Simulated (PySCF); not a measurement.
**C6HF5O (charge +1): geometry relaxation**

- system: C6HF5O, charge +1, multiplicity 2
- method: PBE0-D3(BJ)/def2-SVP geometry optimisation, gas phase (PySCF 2.14.0)

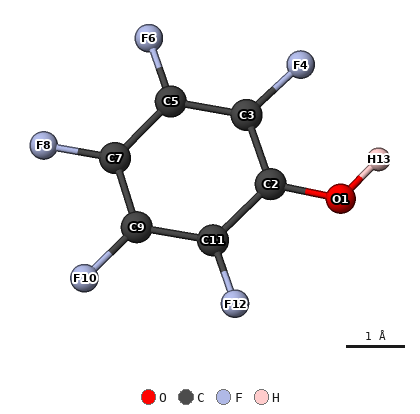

**Figure 1.** The starting structure (ball-and-stick view, seen at a tilt; atoms are numbered from 1 in the order of the input). Bond lengths as drawn: C–C 1.38 to 1.44 Å, C–F 1.30 to 1.32 Å, C–O 1.29 Å and H–O 0.98 Å.

## The input
```
{"job": {"xc": "PBE0", "basis": "def2-SVP", "d3": "d3bj", "grid": 1, "kind": "geom"}, "charge": 1, "multiplicity": 2}
O      1.906885    -1.569023     0.067252
C      0.909379    -0.754761     0.027944
C      1.051004     0.664904    -0.076439
F      2.287852     1.129992    -0.137045
C     -0.046212     1.504619    -0.111364
F      0.085966     2.801350    -0.206001
C     -1.356012     0.944039    -0.042932
F     -2.387963     1.730917    -0.073723
C     -1.535170    -0.455799     0.058741
F     -2.748748    -0.944054     0.119238
C     -0.427640    -1.292382     0.093169
F     -0.559403    -2.589625     0.185859
H      2.803528    -1.172239     0.020117
```

The first line tells a small driver script what to run in PySCF; the rest is the geometry in Å.

Launch command:
```bash
OMP_NUM_THREADS=1 python <driver script> task.json out
```

## Output
```
step   0  E = -801.88844597  max force = 0.014533
step   1  E = -801.88392322  max force = 0.025886
step   2  E = -801.88899629  max force = 0.015043
step   3  E = -801.89035167  max force = 0.006126
step   4  E = -801.89058272  max force = 0.002766
step   5  E = -801.89062204  max force = 0.001566
step   6  E = -801.89062506  max force = 0.001329
step   7  E = -801.89063439  max force = 0.000327
optimisation converged
```

## Trajectory as extended XYZ (Å, eV, eV/Å), 8 frames, from step=0 to step=7
```
13
Properties=species:S:1:pos:R:3:forces:R:3 step=0 energy=-21820.49605
O     1.9069   -1.5690    0.0673    0.0660  -0.2192  -0.0021
C     0.9094   -0.7548    0.0279   -0.2889   0.4899  -0.0189
C     1.0510    0.6649   -0.0764    0.5990   0.5277  -0.0534
F     2.2879    1.1300   -0.1371   -0.6495  -0.2207   0.0482
C    -0.0462    1.5046   -0.1114    0.5825   0.4450  -0.0423
F     0.0860    2.8013   -0.2060   -0.0802  -0.6646   0.0374
C    -1.3560    0.9440   -0.0429   -0.5258   0.3072  -0.0075
F    -2.3880    1.7309   -0.0737    0.6916  -0.5179   0.0157
C    -1.5352   -0.4558    0.0587   -0.3089  -0.6078   0.0526
F    -2.7487   -0.9440    0.1192    0.5630   0.2533  -0.0438
C    -0.4276   -1.2924    0.0932   -0.2900  -0.7049   0.0516
F    -0.5594   -2.5896    0.1859    0.0213   0.7473  -0.0349
H     2.8035   -1.1722    0.0201   -0.3799   0.1646  -0.0025
13
Properties=species:S:1:pos:R:3:forces:R:3 step=1 energy=-21820.37298
O    -0.0104   -2.4303    0.2601   -0.5766   0.1112   0.0160
C    -0.0940   -1.1459    0.1298    0.3372  -0.3513   0.0057
C     1.1473   -0.4021    0.0425   -0.5039  -0.9299   0.1415
F     2.1733   -1.2080    0.1370    0.6758   0.4251  -0.0698
C     1.1954    0.9496   -0.1165   -0.3713  -0.7655   0.0780
F     2.3100    1.5912   -0.2021   -0.0114   0.4446  -0.0532
C    -0.0810    1.5940   -0.1887    1.3311  -0.0854  -0.0264
F    -0.0350    2.8638   -0.3516   -0.6561   0.2220   0.0020
C    -1.3108    0.8822   -0.0971   -0.1451   0.8025  -0.1102
F    -2.3740    1.6249   -0.1850   -0.2007  -0.3777   0.0485
C    -1.3551   -0.4904    0.0659    0.0566   1.0183  -0.0871
F    -2.4943   -1.0880    0.1488    0.0587  -0.5138   0.0441
H     0.9141   -2.7441    0.2838    0.0058  -0.0002   0.0108
13
Properties=species:S:1:pos:R:3:forces:R:3 step=2 energy=-21820.51102
O    -0.0702   -2.4391    0.2624   -0.0609   0.0825   0.0169
C    -0.0762   -1.1534    0.1306    0.5318  -0.0691  -0.0218
C     1.1704   -0.4155    0.0438   -0.2827  -0.6111   0.0990
F     2.2500   -1.1535    0.1301   -0.0029   0.1655  -0.0299
C     1.1963    0.9425   -0.1162   -0.3367  -0.4085   0.0315
F     2.3058    1.5967   -0.2033    0.0033   0.2998  -0.0379
C    -0.0710    1.6061   -0.1905    0.5009   0.0302  -0.0362
F    -0.0735    2.8786   -0.3528   -0.1730   0.0384   0.0211
C    -1.3035    0.9009   -0.0996   -0.0696   0.3309  -0.0543
F    -2.4000    1.5934   -0.1809    0.0703  -0.1467   0.0161
C    -1.3219   -0.4692    0.0631   -0.2380   0.7736  -0.0564
F    -2.4544   -1.0828    0.1480    0.0572  -0.4471   0.0387
H     0.8338   -2.8075    0.2923    0.0004  -0.0383   0.0132
13
Properties=species:S:1:pos:R:3:forces:R:3 step=3 energy=-21820.54790
O    -0.0874   -2.4358    0.2697   -0.1155   0.0142   0.0159
C    -0.0680   -1.1522    0.1270    0.3150  -0.0044  -0.0074
C     1.1723   -0.4356    0.0406    0.1302   0.0244   0.0050
F     2.2606   -1.1571    0.1205    0.0473   0.0016   0.0034
C     1.1936    0.9268   -0.1197   -0.1664   0.0415  -0.0157
F     2.2803    1.6241   -0.2093    0.0663  -0.1061   0.0041
C    -0.0599    1.6105   -0.1900   -0.2168   0.0024   0.0156
F    -0.0742    2.8859   -0.3326    0.0961  -0.0281  -0.0055
C    -1.3013    0.9225   -0.1053   -0.0461  -0.1374  -0.0002
F    -2.4052    1.5981   -0.1803    0.0261   0.0683  -0.0125
C    -1.3114   -0.4475    0.0549   -0.1949   0.1289  -0.0083
F    -2.4192   -1.1116    0.1394    0.0723  -0.0292   0.0112
H     0.8052   -2.8310    0.3122   -0.0137   0.0240  -0.0057
13
Properties=species:S:1:pos:R:3:forces:R:3 step=4 energy=-21820.55419
O    -0.1025   -2.4307    0.2727    0.0051  -0.0356   0.0142
C    -0.0564   -1.1489    0.1256    0.1422   0.0610  -0.0100
C     1.1818   -0.4365    0.0389   -0.0289  -0.0252   0.0117
F     2.2849   -1.1356    0.1151   -0.0551  -0.0381   0.0102
C     1.1814    0.9250   -0.1213    0.1274  -0.0417  -0.0078
F     2.2788    1.6070   -0.2092   -0.0509   0.0398  -0.0112
C    -0.0701    1.6117   -0.1885   -0.0653   0.0308   0.0155
F    -0.0628    2.8875   -0.3250   -0.0104   0.0069  -0.0169
C    -1.3113    0.9268   -0.1078    0.0483  -0.0487  -0.0102
F    -2.4128    1.6056   -0.1827   -0.0432   0.0364  -0.0084
C    -1.3071   -0.4419    0.0524   -0.1060  -0.0618   0.0152
F    -2.4001   -1.1299    0.1391    0.0454   0.0736   0.0013
H     0.7817   -2.8430    0.3177   -0.0087   0.0026  -0.0036
13
Properties=species:S:1:pos:R:3:forces:R:3 step=5 energy=-21820.55526
O    -0.1032   -2.4311    0.2722    0.0421  -0.0046   0.0091
C    -0.0531   -1.1490    0.1262   -0.0273   0.0805  -0.0166
C     1.1835   -0.4355    0.0399    0.0112  -0.0563   0.0205
F     2.2803   -1.1439    0.1175    0.0146   0.0007   0.0032
C     1.1851    0.9265   -0.1210    0.0213  -0.0064  -0.0133
F     2.2758    1.6181   -0.2106   -0.0175  -0.0199  -0.0037
C    -0.0699    1.6110   -0.1876   -0.0395  -0.0029   0.0081
F    -0.0656    2.8867   -0.3267    0.0001  -0.0044  -0.0101
C    -1.3101    0.9249   -0.1081    0.0348   0.0241  -0.0174
F    -2.4111    1.6058   -0.1844   -0.0224   0.0016  -0.0036
C    -1.3061   -0.4431    0.0537   -0.0439  -0.0287   0.0188
F    -2.4000   -1.1274    0.1413    0.0233   0.0208   0.0043
H     0.7798   -2.8458    0.3146    0.0032  -0.0044   0.0006
13
Properties=species:S:1:pos:R:3:forces:R:3 step=6 energy=-21820.55534
O    -0.0968   -2.4292    0.2711   -0.0423  -0.0148   0.0096
C    -0.0554   -1.1464    0.1261    0.0215  -0.0320  -0.0067
C     1.1835   -0.4388    0.0415   -0.0013   0.0683   0.0095
F     2.2794   -1.1490    0.1193   -0.0091  -0.0037   0.0028
C     1.1858    0.9231   -0.1206   -0.0230   0.0061  -0.0161
F     2.2750    1.6160   -0.2107    0.0001  -0.0136  -0.0045
C    -0.0703    1.6088   -0.1868   -0.0216  -0.0039   0.0039
F    -0.0647    2.8843   -0.3273    0.0104   0.0017  -0.0078
C    -1.3118    0.9256   -0.1088    0.0114   0.0272  -0.0178
F    -2.4134    1.6068   -0.1860    0.0185  -0.0058  -0.0021
C    -1.3100   -0.4422    0.0549    0.0247  -0.0132   0.0198
F    -2.4046   -1.1234    0.1430    0.0091  -0.0173   0.0075
H     0.7889   -2.8384    0.3112    0.0017   0.0009   0.0019
13
Properties=species:S:1:pos:R:3:forces:R:3 step=7 energy=-21820.55560
O    -0.0997   -2.4299    0.2710   -0.0049  -0.0011   0.0087
C    -0.0539   -1.1471    0.1258   -0.0007  -0.0019  -0.0089
C     1.1837   -0.4372    0.0416   -0.0047   0.0046   0.0157
F     2.2799   -1.1468    0.1191    0.0046   0.0035   0.0028
C     1.1847    0.9244   -0.1213    0.0059  -0.0057  -0.0154
F     2.2752    1.6153   -0.2110   -0.0012   0.0028  -0.0068
C    -0.0708    1.6103   -0.1870   -0.0159   0.0002   0.0086
F    -0.0647    2.8859   -0.3264    0.0043  -0.0002  -0.0099
C    -1.3113    0.9260   -0.1094    0.0092   0.0028  -0.0159
F    -2.4132    1.6062   -0.1861    0.0026  -0.0012  -0.0029
C    -1.3078   -0.4421    0.0551   -0.0006  -0.0057   0.0168
F    -2.4010   -1.1257    0.1432    0.0007   0.0002   0.0067
H     0.7846   -2.8421    0.3123    0.0007   0.0017   0.0006
```

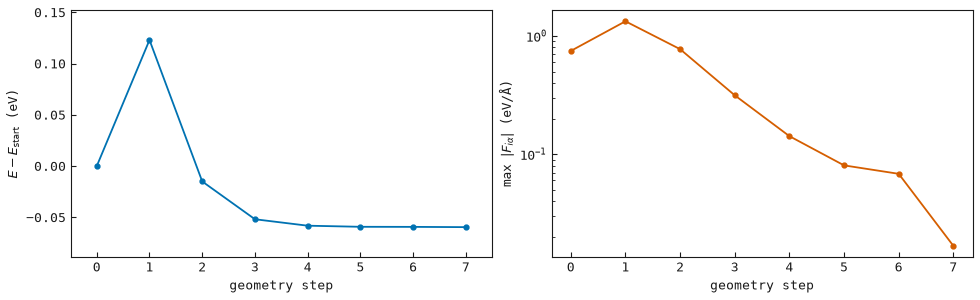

**Figure 2.** Progress of the relaxation, step by step (steps are counted from 0).

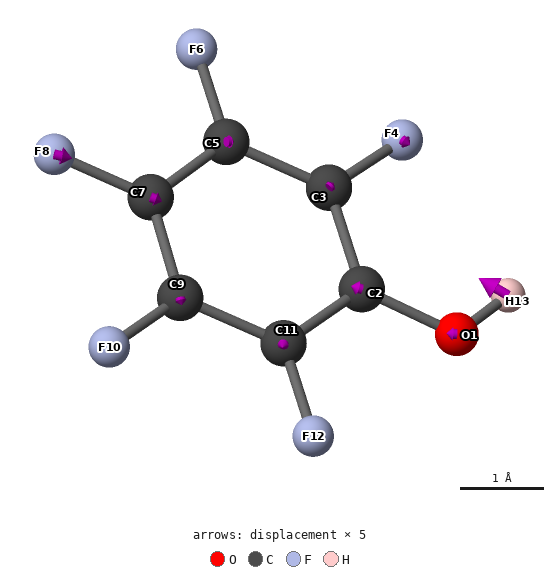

**Figure 3.** The starting structure with the displacements as pink arrows, magnified 5 times (ball-and-stick view, seen at a tilt). The two geometries are laid on each other by the best rigid fit. H13 moves most after the best rigid fit: 0.084 Å. By element the largest moves are H 0.084 Å, F 0.045 Å, C 0.030 Å, O 0.026 Å. Among the contacts that change: C7–F8 1.298 → 1.283 Å, C11–F12 1.307 → 1.292 Å, C3–F4 1.323 → 1.308 Å, C9–F10 1.310 → 1.297 Å. Among the angles that change: C2–O1–H13 116.8° → 113.1°, C3–C2–C11 117.7° → 120.5°. After 7 geometry steps the energy has fallen by 0.060 eV. Largest force component: 0.75 eV/Å at the start, 0.017 eV/Å at the end. (Atoms are counted from 1 in the order of the input.)

## Key numbers

- outcome: converged
- total energy: −801.890634 hartree
- ⟨S²⟩: 0.765
- point group: Cs
- hardware: 1 CPU thread, shared host
- wall time: 4.1 min
- peak memory: 0.77 GiB
